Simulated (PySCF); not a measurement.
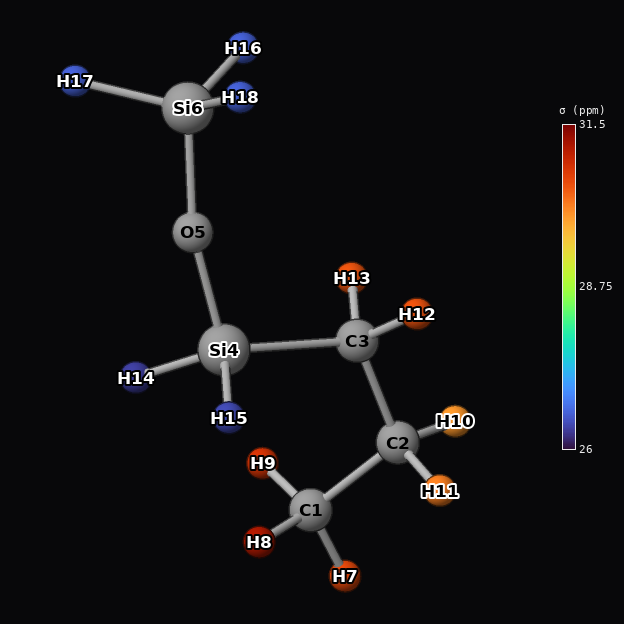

Atoms are coloured by their isotropic NMR shieldings (H only, the others grey). Geometry: an image of a reaction path computed with GFN2-xTB, not a minimum. Level of theory: GIAO PBE0/pcSseg-1 NMR shielding, non-relativistic, gas phase (PySCF 2.14.0).

List the isotropic NMR shieldings of the H atoms.

```tsv
atom	σ (ppm)
H7	30.53
H8	31.10
H9	30.75
H10	29.93
H11	30.11
H12	30.46
H13	30.44
H14	26.36
H15	26.45
H16	26.62
H17	26.61
H18	26.62
```

Time and hardware: the PBE0/pcSseg-1 NMR shielding run behind this (18 atoms in its input) needed 32 s (wall time) on one thread of Arm Neoverse N1, with a peak memory of 1 GiB. The host was shared with other jobs.
